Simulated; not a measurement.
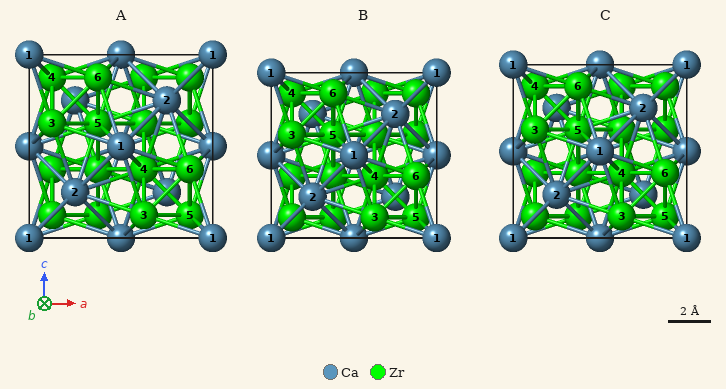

3 geometries from one relaxation of crystalline CaZr₂ (built on the cubic Laves (C15)_227 type) (coarse preliminary run), in shuffled order. A ball-and-stick model of the conventional cell (4 times the calculation's cell), seen along the b axis. Lengths and directions refer to the drawn axes.

Case: cubic Laves (C15) type (Fd-3m, No. 227).

Theory: DFT PBE, scalar-relativistic, plane waves, PAW. Settings: plane-wave cutoff 420 eV; k-point mesh 4 × 4 × 4; occupations gaussian; smearing width 0.1 eV; no spin polarisation; cell and atoms relaxed; force threshold 0.04 eV/Å; at most 70 steps.

Order the frames from highest to lowest energy.

Answer. B, C, A. They are steps 0, 1, 6, at +505 meV per atom, +139 meV per atom relative to the last. The atoms keep their places relative to the cell (all moves are under 0.005 Å). Cell: a = b = c 7.883 → 8.745 Å (+10.9 %). Volume +36.5 %. Among the contacts that change: Ca1–Ca2 3.413 → 3.787 Å, Ca1–Zr3 3.268 → 3.625 Å, Zr3–Zr4 2.787 → 3.092 Å. The space group stays Fd-3m (No. 227). After 4 accepted moves (6 points after the start) the energy has fallen by 505 meV per atom. All forces vanish by symmetry, so only the cell relaxes. The pressure goes from 27.23 to 0.01 GPa. The SCF was repeated twice at an unchanged geometry on a basis and grid sized afresh for the cell, which shifted the energy by 1.5 meV per atom at most. Cost: 22 s on 1 thread of Arm Neoverse V1, on a shared host, peak memory 0.42 GiB.
